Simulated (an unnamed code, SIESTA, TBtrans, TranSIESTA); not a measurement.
# B chain with two Si atoms in line (relaxed at zero bias, lead layers held): electron transport, part 5 of 5

Aim: how much does the transmission of B chain with two Si atoms in line (relaxed at zero bias, lead layers held) hang on the level of theory, and what does each level cost? The current runs along the third cell vector; the first and last atoms are layers of the leads.

SIESTA 5.4.2, the unnamed code, TranSIESTA 5.4.2 and TBtrans 5.4.2; PBE, numerical atomic orbitals (DZP), PseudoDojo norm-conserving files converted to PSML; other levels are named step by step (the session's first sound run).

So far, transmission at the Fermi level: step 3 (the same cell by plane waves, PBE) 1.98; step 8 (TBtrans, PBE PseudoDojo norm-conserving, case basis SZ) 1.99; step 10 (TBtrans, PBE PseudoDojo norm-conserving, case periodic cell) 1.98; step 12 (TBtrans, PBE PseudoDojo norm-conserving, case energy shift 0.02 …) 1.98; step 14 (TBtrans, LDA PseudoDojo norm-conserving, case functional LDA) 1.98. Also open channels of the lead: 2.00 in steps 6, 8, 10, 12 and 14.

### Step 15. Levels compared (continued)

Times from shared hosts. Ladder, by row:

| level | program | T at E_F, sum over listed spins | conductance (G0) | r.m.s. of T(E) from the first row | core-minutes, all zero-bias steps |
| --- | --- | --- | --- | --- | --- |
| plane waves | unnamed code | 1.983 | - | 0 | 2.36 |
| PBE, DZP | TBtrans | 1.977 | 1.978 | 0.122 | - |
| basis SZ | TBtrans | 1.989 | 1.99 | 0.2074 | - |
| periodic cell | TBtrans | 1.975 | 1.975 | 0.1093 | - |
| energy shift 0.02 Ry | TBtrans | 1.982 | 1.982 | 0.1149 | - |
| functional LDA | TBtrans | 1.975 | 1.976 | 0.1222 | - |

1e-10 stands for smaller values and for energies where a level's lead has no channel. Transmission against energy, zero at the Fermi level:

| energy (eV) | plane waves | PBE, DZP | basis SZ | periodic cell | energy shift 0.02 Ry | functional LDA |
| --- | --- | --- | --- | --- | --- | --- |
| -2.000 | 1.0e-10 | 1.0e-10 | 1.0e-10 | 1.0e-10 | 1.0e-10 | 1.0e-10 |
| -1.500 | 1.0e-10 | 1.0e-10 | 1.0e-10 | 1.0e-10 | 1.0e-10 | 1.0e-10 |
| -1.000 | 1.0e-10 | 1.0e-10 | 1.0e-10 | 1.0e-10 | 1.0e-10 | 1.0e-10 |
| -0.500 | 2.00 | 2.00 | 2.00 | 2.00 | 2.00 | 2.00 |
| 0.000 | 1.98 | 1.98 | 1.99 | 1.98 | 1.98 | 1.98 |
| 0.500 | 1.99 | 2.00 | 2.00 | 2.00 | 2.00 | 2.00 |
| 0.750 | 2.00 | 2.00 | 2.00 | 2.00 | 2.00 | 2.00 |
| 1.000 | 1.99 | 1.99 | 2.00 | 1.98 | 1.99 | 1.98 |
| 1.500 | 1.95 | 1.96 | 2.00 | 1.96 | 1.96 | 1.96 |
| 2.000 | 1.94 | 1.96 | 2.00 | 1.96 | 1.96 | 1.96 |

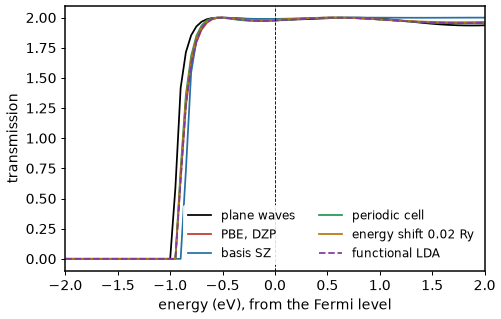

Transmission, plotted against energy.

### Step 16. The electrode run with other settings

This step: PBE, numerical atomic orbitals (DZP), PseudoDojo norm-conserving files converted to PSML; periodic bulk run (SIESTA 5.4.2).

System of this step: principal layer of the lead. The cell holds 5 atoms: 5 B. Its edges and angles: a = 9.000 Å, b = 9.000 Å, c = 7.750 Å, α = 90.0°, β = 90.0°, γ = 90.0°. Vacuum lies along a and b. The structure's axis is c.

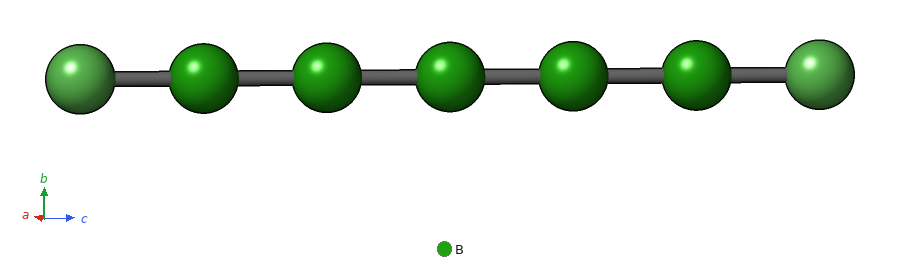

The cell of this step (boron green). Some periodic images of atoms are drawn too.

The input, ELEC.fdf:

```
SystemLabel ELEC
NumberOfAtoms 5
NumberOfSpecies 2
%block ChemicalSpeciesLabel
  1 5 B
  2 14 Si
%endblock ChemicalSpeciesLabel
LatticeConstant 1.0 Ang
%block LatticeVectors
  9.000000 0.000000 0.000000
  0.000000 9.000000 0.000000
  0.000000 0.000000 7.750000
%endblock LatticeVectors
AtomicCoordinatesFormat Ang
%block AtomicCoordinatesAndAtomicSpecies
  4.500000 4.500000 0.775000 1
  4.500000 4.500000 2.325000 1
  4.500000 4.500000 3.875000 1
  4.500000 4.500000 5.425000 1
  4.500000 4.500000 6.975000 1
%endblock AtomicCoordinatesAndAtomicSpecies
XC.Functional GGA
XC.Authors PBE
PAO.BasisSize DZP
PAO.EnergyShift 0.01 Ry
PAO.SplitNorm 0.15
Mesh.Cutoff 250 Ry
ElectronicTemperature 300 K
Spin non-polarized
MaxSCFIterations 60
SCF.MustConverge true
SCF.DM.Tolerance 0.0001
SCF.H.Tolerance 0.001 eV
SCF.Mixer.Method Pulay
SCF.Mixer.Weight 0.1
SCF.Mixer.History 10
WriteMullikenPop 1
%block kgrid.MonkhorstPack
  1 0 0 0.0
  0 1 0 0.0
  0 0 40 0.0
%endblock kgrid.MonkhorstPack
Diag.ParallelOverK true
TS.HS.Save true
TS.DE.Save true
```

Started as:

```bash
$ OMP_NUM_THREADS=1 mpirun -n 2 siesta ELEC.fdf > dzp.v0.lead.out
```

What it wrote:

```text
[citations, the echo of the input, basis dumps, timers and the abort block are left out]
Parallelisations: MPI
NetCDF support
NetCDF-4 support
Lua support
DFT-D3 support

Runtime information:

                           ***********************
                           *  WELCOME TO SIESTA  *
                           ***********************

 NOTE: Siesta V5 introduces some new defaults for basis-set generation
 NOTE: which might lead to slightly different numerical results.
 NOTE: Please see the manual for full details and compatibility measures.

reinit: Reading from file ELEC.fdf

reinit: -----------------------------------------------------------------------
reinit: System Name:
reinit: -----------------------------------------------------------------------
reinit: System Label: ELEC
reinit: -----------------------------------------------------------------------

initatom: Reading input for the pseudopotentials and atomic orbitals ----------
Species number:   1 Atomic number:    5 Label: B
Species number:   2 Atomic number:   14 Label: Si

Ground state valence configuration (from tables):   2s02  2p01  3d00  4f00
Ground state valence configuration (from tables):   3s02  3p02  3d00  4f00

---- Processing specs for species: B
pseudo_read: ERROR: Pseudopotential file not found: B.{vps,psf,psml}

Stopping Program from Node:    0
Stopping Program from Node:    0
```

The program refused the input before any cycle.

The fault put into the input: a pseudopotential set that isn't there (pseudo = "dojo-sr-scan-0.4").

The files named were not found; the set has to be one that is installed.

### Step 17. Outcome

| Quantity | Value |
| --- | --- |
| conductance, PBE, DZP | 1.98 G₀ |
| conductance, basis SZ | 1.99 G₀ |
| conductance, periodic cell | 1.98 G₀ |
| conductance, energy shift 0.02 Ry | 1.98 G₀ |
| conductance, functional LDA | 1.98 G₀ |
| largest force component left on a free atom in the relaxation shown, at its settings | 0.0132 eV/Å |

The conductance is 1.98 G0 by PBE, DZP and spans 1.98 (periodic cell) to 1.99 G0 (basis SZ) over the 5 levels of the ladder counted here; side tests aren't counted. So the choice moves it by 0.71 %; the share of each level's own lead channels that is reflected runs from 0.48 to 1.2 %. In the case PBE, DZP the junction passes 99 % of what the lead's channels allow, close to ballistic. Plane waves give T(E_F) = 1.98 against 1.98 by PBE, DZP, in good agreement. The leads are evenly spaced chains of single atoms, an idealisation: real ones can dimerise or buckle, and some carry moments. Of the session's 19 records, 4 are not shown: repeated electrode runs and relaxations, cycles of the same form as earlier ones, some side tests of settings, or summaries that rest on unsound runs.

[Logs are printed without paths, hosts, clocks, repeated set-up lines and the standing remarks that a program may print on its own settings, such as how far it seeks lower states.]

[Hosts, paths, dates, database ids (printed as entryN), source tags and the programs' standing remarks are cut or masked in the printed files.]

[The hand estimate by Mott's formula is printed only where it lies within 25 % of the full integral.]
